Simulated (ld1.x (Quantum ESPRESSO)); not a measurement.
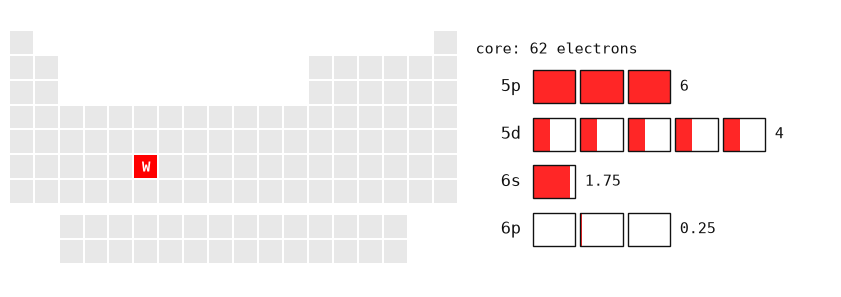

Left, the place of tungsten in the periodic table; right, the valence shells of the reference configuration: a box for each of the 2l + 1 orbitals, shaded by the share of the shell that is filled, with the electron count at the right.

## Pseudopotential generation for W (part 1 of 3)

- system: tungsten (W, Z = 74), core [Kr] 4d10 4f14 5s2, reference valence 5p6 5d4 6s1.75 6p0.25, valence charge 12.
- method: PAW potential, Wu–Cohen, fully relativistic, made with ld1.x (Quantum ESPRESSO) 7.5

### Input
```
 &input
   title='W', zed=74., rel=2, dft='WC', iswitch=3,
   config='[Xe] 4f14 5d4 5f-2 6s1.75 6p0.25', rel_dist='average',
   nld=7, rlderiv=3.40, eminld=-5.0, emaxld=5.0, deld=0.02
 /
 &inputp
   pseudotype=3, lpaw=.true., tm=.true., lloc=-2, rcloc=1.45,
   nlcc=.true., new_core_ps=.true., rcore=1.40,
   which_augfun='BG', rmatch_augfun=1.25,
   file_pseudopw='W.UPF', file_wfcaegen='ae.wfc', file_wfcncgen='nc.wfc', file_beta='beta', file_chi='chi', file_wfcusgen='us.wfc'
 /
8
6S  1  0   1.75   0.00  2.25  2.75  0.0
6S  1  0   0.00   4.60  2.25  2.75  0.0
5P  2  1   6.00   0.00  1.65  1.90  0.0
6P  3  1   0.25   0.00  1.65  1.90  0.0
5D  3  2   4.00   0.00  2.05  2.80  0.0
5D  3  2   0.00   2.35  2.05  2.80  0.0
5F  4  3  -2.00   0.25  2.30  3.15  0.0
5F  4  3  -2.00   2.85  2.30  3.15  0.0
 &test
   configts(1)='5p6 5d4 6s1.75 6p0.25'
 /
```

### Input of the test run
```
 &input
   title='W', zed=74., rel=2, dft='WC', iswitch=2,
   config='[Xe] 4f14 5d4 5f-2 6s1.75 6p0.25', rel_dist='average'
 /
 &test
   file_pseudo='W.UPF', nconf=8,
   configts(1)='5p6 5d4 6s1.75 6p0.25',
   configts(2)='5p6 5d4 6s2 6p0',
   configts(3)='5p6 5d4 6s1 6p0',
   configts(4)='5p6 5d4 6s0 6p0',
   configts(5)='5p6 5d4 6s0 6p1',
   configts(6)='5p6 5d5 6s1 6p0',
   configts(7)='5p6 5d4 6s0 6p2',
   configts(8)='5p6 5d4.5 6s1.5 6p0'
 /
```

Hardware: 1 CPU thread, shared host.

Run as:
```bash
ld1.x < W.in > W.out
```

### Log
```
     Program LD1 v.7.5
     --------------------------- All-electron run ----------------------------

     W
     dirac relativistic calculation

     atomic number is 74.00
     dft =WC   lsd =0 sic =0 latt =0  beta=0.20 tr2=1.0E-14
     Exchange-correlation= WC
                           (   1   4  11   4   0   0   0)
     mesh =1273 r(mesh) =  99.08072 a.u. xmin = -7.00 dx = 0.01250
     1 Ry =  13.60569312 eV, c = 137.03599908

     n l j   nl                  e(Ry)          e(Ha)          e(eV)
     Spin orbit split results
     1 0 0.5 1S 1( 2.00)     -5100.3783     -2550.1892    -69394.1822
     2 0 0.5 2S 1( 2.00)      -879.7126      -439.8563    -11969.0990
     2 1 0.5 2P 1( 2.00)      -841.2724      -420.6362    -11446.0939
     2 1 1.5 2P 1( 4.00)      -741.8280      -370.9140    -10093.0835
     3 0 0.5 3S 1( 2.00)      -202.5990      -101.2995     -2756.4993
     3 1 0.5 3P 1( 2.00)      -185.4788       -92.7394     -2523.5683
     3 1 1.5 3P 1( 4.00)      -163.9772       -81.9886     -2231.0240
     4 0 0.5 4S 1( 2.00)       -41.8037       -20.9019      -568.7687
     4 1 0.5 4P 1( 2.00)       -34.7050       -17.3525      -472.1854
     4 1 1.5 4P 1( 4.00)       -29.7183       -14.8591      -404.3377
     3 2 1.5 3D 1( 4.00)      -135.1412       -67.5706     -1838.6893
     3 2 2.5 3D 1( 6.00)      -130.4658       -65.2329     -1775.0772
     5 0 0.5 5S 1( 2.00)        -5.8300        -2.9150       -79.3212
     5 1 0.5 5P 1( 2.00)        -3.7276        -1.8638       -50.7165
     5 1 1.5 5P 1( 4.00)        -3.0038        -1.5019       -40.8685
     4 2 1.5 4D 1( 4.00)       -18.0590        -9.0295      -245.7054
     4 2 2.5 4D 1( 6.00)       -17.1405        -8.5702      -233.2082
     4 3 2.5 4F 1( 6.00)        -2.5565        -1.2782       -34.7828
     4 3 3.5 4F 1( 8.00)        -2.3920        -1.1960       -32.5446
     5 2 1.5 5D 1( 1.60)        -0.3920        -0.1960        -5.3340
     5 2 2.5 5D 1( 2.40)        -0.3380        -0.1690        -4.5989
     6 0 0.5 6S 1( 1.75)        -0.4443        -0.2222        -6.0451
     6 1 0.5 6P 1( 0.08)        -0.1409        -0.0704        -1.9165
     6 1 1.5 6P 1( 0.17)        -0.1028        -0.0514        -1.3981
     Averaged results
     1 0     1S 1( 2.00)     -5100.3783     -2550.1892    -69394.1822
     2 0     2S 1( 2.00)      -879.7126      -439.8563    -11969.0990
     2 1     2P 1( 6.00)      -774.9761      -387.4880    -10544.0870
     3 0     3S 1( 2.00)      -202.5990      -101.2995     -2756.4993
     3 1     3P 1( 6.00)      -171.1444       -85.5722     -2328.5388
     4 0     4S 1( 2.00)       -41.8037       -20.9019      -568.7687
     4 1     4P 1( 6.00)       -31.3805       -15.6903      -426.9536
     3 2     3D 1(10.00)      -132.3359       -66.1680     -1800.5220
     5 0     5S 1( 2.00)        -5.8300        -2.9150       -79.3212
     5 1     5P 1( 6.00)        -3.2451        -1.6225       -44.1512
     4 2     4D 1(10.00)       -17.5079        -8.7539      -238.2071
     4 3     4F 1(14.00)        -2.4625        -1.2312       -33.5039
     5 2     5D 1( 4.00)        -0.3596        -0.1798        -4.8929
     6 0     6S 1( 1.75)        -0.4443        -0.2222        -6.0451
     6 1     6P 1( 0.25)        -0.1155        -0.0577        -1.5709

     final scf error:  7.8E-15 reached in  32 iterations

     Etot =  -32329.393153 Ry,  -16164.696577 Ha, -439863.802094 eV

     Ekin =   36432.471724 Ry,   18216.235862 Ha,  495689.029983 eV
     Encl =  -80765.304943 Ry,  -40382.652472 Ha,-1098867.954043 eV
     Eh   =   12651.267355 Ry,    6325.633678 Ha,  172129.261254 eV
     Exc  =    -647.827289 Ry,    -323.913644 Ha,   -8814.139288 eV

     normalization and overlap integrals

     s(1S/1S) =  1.000000  <r> =   0.0183  <r2> =    0.0005  r(max) =   0.0115
     s(2S/2S) =  1.000000  <r> =   0.0769  <r2> =    0.0071  r(max) =   0.0661
     s(2P/2P) =  1.000000  <r> =   0.0637  <r2> =    0.0050  r(max) =   0.0496
     s(2P/2P) =  1.000000  <r> =   0.0716  <r2> =    0.0062  r(max) =   0.0555
     s(3S/3S) =  1.000000  <r> =   0.2006  <r2> =    0.0461  r(max) =   0.1865
     s(3P/3P) =  1.000000  <r> =   0.1906  <r2> =    0.0423  r(max) =   0.1731
     s(3P/3P) =  1.000000  <r> =   0.2053  <r2> =    0.0489  r(max) =   0.1865
     s(4S/4S) =  1.000000  <r> =   0.4494  <r2> =    0.2283  r(max) =   0.4204
     s(4P/4P) =  1.000000  <r> =   0.4546  <r2> =    0.2355  r(max) =   0.4204
     s(4P/4P) =  1.000000  <r> =   0.4879  <r2> =    0.2710  r(max) =   0.4531
     s(3D/3D) =  1.000000  <r> =   0.1797  <r2> =    0.0379  r(max) =   0.1471
     s(3D/3D) =  1.000000  <r> =   0.1842  <r2> =    0.0397  r(max) =   0.1508
     s(5S/5S) =  1.000000  <r> =   1.0677  <r2> =    1.2817  r(max) =   0.9593
     s(5P/5P) =  1.000000  <r> =   1.1771  <r2> =    1.5716  r(max) =   1.0340
     s(5P/5P) =  1.000000  <r> =   1.2822  <r2> =    1.8674  r(max) =   1.1145
     s(4D/4D) =  1.000000  <r> =   0.5048  <r2> =    0.2956  r(max) =   0.4475
     s(4D/4D) =  1.000000  <r> =   0.5162  <r2> =    0.3090  r(max) =   0.4588
     s(4F/4F) =  1.000000  <r> =   0.6030  <r2> =    0.4567  r(max) =   0.4257
     s(4F/4F) =  1.000000  <r> =   0.6127  <r2> =    0.4725  r(max) =   0.4310
     s(5D/5D) =  1.000000  <r> =   2.0048  <r2> =    4.8942  r(max) =   1.4673
     s(5D/5D) =  1.000000  <r> =   2.0994  <r2> =    5.3942  r(max) =   1.5234
     s(6S/6S) =  1.000000  <r> =   3.1366  <r2> =   11.2220  r(max) =   2.6404
     s(6P/6P) =  1.000000  <r> =   4.3479  <r2> =   22.2732  r(max) =   3.3904
     s(6P/6P) =  1.000000  <r> =   4.9320  <r2> =   28.8306  r(max) =   3.7941

     ------------------------ End of All-electron run ------------------------

     --------------------- Generating PAW atomic setup --------------------

      Generating local potential from pseudized AE potential:
      Matching radius rcloc =   1.4500
      Enforcing V''(0)=0 (lloc=-2)

      Local pseudo, rcloc= 1.449 Estimated cut-off energy=    15.16 Ry

      Computing core charge for nlcc:

       r > 1.41 : true rho core
      Core charge pseudized with two Bessel functions
      Integrated core pseudo-charge :   8.72

     Fully relativistic calculation: |psi|^2

     Wfc 6S LC norm =  0.99995069 SC norm =  0.00004787 missing  0.00000144
     Speed at rcutus      0.459 a.u.,  v/c =  0.003347,  (v/c)^2 =  0.00001120

     Wfc 5P LC norm =  0.99964928 SC norm =  0.00035072 missing  0.00000000
     Speed at rcutus      0.495 a.u.,  v/c =  0.003609,  (v/c)^2 = -0.00001303

     Wfc 5P LC norm =  0.99970133 SC norm =  0.00029866 missing  0.00000001
     Speed at rcutus      0.410 a.u.,  v/c =  0.002995,  (v/c)^2 = -0.00000897

     Wfc 6P LC norm =  0.99997524 SC norm =  0.00002467 missing  0.00000009
     Speed at rcutus      0.365 a.u.,  v/c =  0.002664,  (v/c)^2 =  0.00000710

     Wfc 6P LC norm =  0.99998072 SC norm =  0.00001676 missing  0.00000252
     Speed at rcutus      0.227 a.u.,  v/c =  0.001654,  (v/c)^2 =  0.00000274

     Wfc 5D LC norm =  0.99987195 SC norm =  0.00012802 missing  0.00000002
     Speed at rcutus      0.341 a.u.,  v/c =  0.002486,  (v/c)^2 =  0.00000618

     Wfc 5D LC norm =  0.99988249 SC norm =  0.00011643 missing  0.00000108
     Speed at rcutus      0.371 a.u.,  v/c =  0.002710,  (v/c)^2 =  0.00000734
      Wfc-us  6S rcutus= 2.776  Estimated cut-off energy=     5.87 Ry
      Wfc-us  6S rcutus= 2.776  Estimated cut-off energy=    15.07 Ry
      Wfc-us  5P rcutus= 1.908  Estimated cut-off energy=    23.66 Ry
      Wfc-us  5P rcutus= 1.908  Estimated cut-off energy=    23.25 Ry
      Wfc-us  6P rcutus= 1.908  Estimated cut-off energy=    43.89 Ry
      Wfc-us  6P rcutus= 1.908  Estimated cut-off energy=    42.12 Ry
      Wfc-us  5D rcutus= 2.776  Estimated cut-off energy=    15.24 Ry
      Wfc-us  5D rcutus= 2.776  Estimated cut-off energy=    15.17 Ry
      Wfc-us  5D rcutus= 2.776  Estimated cut-off energy=    14.26 Ry
      Wfc-us  5D rcutus= 2.776  Estimated cut-off energy=    14.09 Ry
      Wfc-us  5F rcutus= 3.145  Estimated cut-off energy=    14.31 Ry
      Wfc-us  5F rcutus= 3.145  Estimated cut-off energy=    14.31 Ry
      Wfc-us  5F rcutus= 3.145  Estimated cut-off energy=    23.57 Ry
      Wfc-us  5F rcutus= 3.145  Estimated cut-off energy=    23.41 Ry

     Required augmentation: BG   radius:    1.250000
     Message from routine us2paw:
     WARNING: using Bloechl style augmentation functions is not a good idea, as analytical overlap are not implemented in pwscf: use BESSEL or GAUSS instead.
     Message from routine us2paw:
     WARNING: using Bloechl style augmentation functions is not a good idea, as analytical overlap are not implemented in pwscf: use BESSEL or GAUSS instead.
     Message from routine us2paw:
     WARNING: using Bloechl style augmentation functions is not a good idea, as analytical overlap are not implemented in pwscf: use BESSEL or GAUSS instead.
     Message from routine us2paw:
     WARNING: using Bloechl style augmentation functions is not a good idea, as analytical overlap are not implemented in pwscf: use BESSEL or GAUSS instead.
     Message from routine us2paw:
     WARNING: using Bloechl style augmentation functions is not a good idea, as analytical overlap are not implemented in pwscf: use BESSEL or GAUSS instead.
     Message from routine us2paw:
     WARNING: using Bloechl style augmentation functions is not a good idea, as analytical overlap are not implemented in pwscf: use BESSEL or GAUSS instead.
     Message from routine us2paw:
     WARNING: using Bloechl style augmentation functions is not a good idea, as analytical overlap are not implemented in pwscf: use BESSEL or GAUSS instead.
     Message from routine us2paw:
     WARNING: using Bloechl style augmentation functions is not a good idea, as analytical overlap are not implemented in pwscf: use BESSEL or GAUSS instead.
     Message from routine us2paw:
     WARNING: using Bloechl style augmentation functions is not a good idea, as analytical overlap are not implemented in pwscf: use BESSEL or GAUSS instead.
     Message from routine us2paw:
     WARNING: using Bloechl style augmentation functions is not a good idea, as analytical overlap are not implemented in pwscf: use BESSEL or GAUSS instead.
     Message from routine us2paw:
     WARNING: using Bloechl style augmentation functions is not a good idea, as analytical overlap are not implemented in pwscf: use BESSEL or GAUSS instead.
     Message from routine us2paw:
     WARNING: using Bloechl style augmentation functions is not a good idea, as analytical overlap are not implemented in pwscf: use BESSEL or GAUSS instead.
     Message from routine us2paw:
     WARNING: using Bloechl style augmentation functions is not a good idea, as analytical overlap are not implemented in pwscf: use BESSEL or GAUSS instead.
     Message from routine us2paw:
     WARNING: using Bloechl style augmentation functions is not a good idea, as analytical overlap are not implemented in pwscf: use BESSEL or GAUSS instead.
     Message from routine us2paw:
     WARNING: using Bloechl style augmentation functions is not a good idea, as analytical overlap are not implemented in pwscf: use BESSEL or GAUSS instead.
     Message from routine us2paw:
     WARNING: using Bloechl style augmentation functions is not a good idea, as analytical overlap are not implemented in pwscf: use BESSEL or GAUSS instead.
     Message from routine us2paw:
     WARNING: using Bloechl style augmentation functions is not a good idea, as analytical overlap are not implemented in pwscf: use BESSEL or GAUSS instead.
     Message from routine us2paw:
     WARNING: using Bloechl style augmentation functions is not a good idea, as analytical overlap are not implemented in pwscf: use BESSEL or GAUSS instead.
     Message from routine us2paw:
     WARNING: using Bloechl style augmentation functions is not a good idea, as analytical overlap are not implemented in pwscf: use BESSEL or GAUSS instead.
     Message from routine us2paw:
     WARNING: using Bloechl style augmentation functions is not a good idea, as analytical overlap are not implemented in pwscf: use BESSEL or GAUSS instead.
     Message from routine us2paw:
     WARNING: using Bloechl style augmentation functions is not a good idea, as analytical overlap are not implemented in pwscf: use BESSEL or GAUSS instead.
     Message from routine us2paw:
     WARNING: using Bloechl style augmentation functions is not a good idea, as analytical overlap are not implemented in pwscf: use BESSEL or GAUSS instead.
     Message from routine us2paw:
     WARNING: using Bloechl style augmentation functions is not a good idea, as analytical overlap are not implemented in pwscf: use BESSEL or GAUSS instead.
     Message from routine us2paw:
     WARNING: using Bloechl style augmentation functions is not a good idea, as analytical overlap are not implemented in pwscf: use BESSEL or GAUSS instead.
     Message from routine us2paw:
     WARNING: using Bloechl style augmentation functions is not a good idea, as analytical overlap are not implemented in pwscf: use BESSEL or GAUSS instead.
     Message from routine us2paw:
     WARNING: using Bloechl style augmentation functions is not a good idea, as analytical overlap are not implemented in pwscf: use BESSEL or GAUSS instead.
     Message from routine us2paw:
     WARNING: using Bloechl style augmentation functions is not a good idea, as analytical overlap are not implemented in pwscf: use BESSEL or GAUSS instead.
     Message from routine us2paw:
     WARNING: using Bloechl style augmentation functions is not a good idea, as analytical overlap are not implemented in pwscf: use BESSEL or GAUSS instead.
     Message from routine us2paw:
```

(Continued in part 2.) Outcome of the run: generated.

The calculation behind this took 6 s of wall time on one thread (processor not recorded).
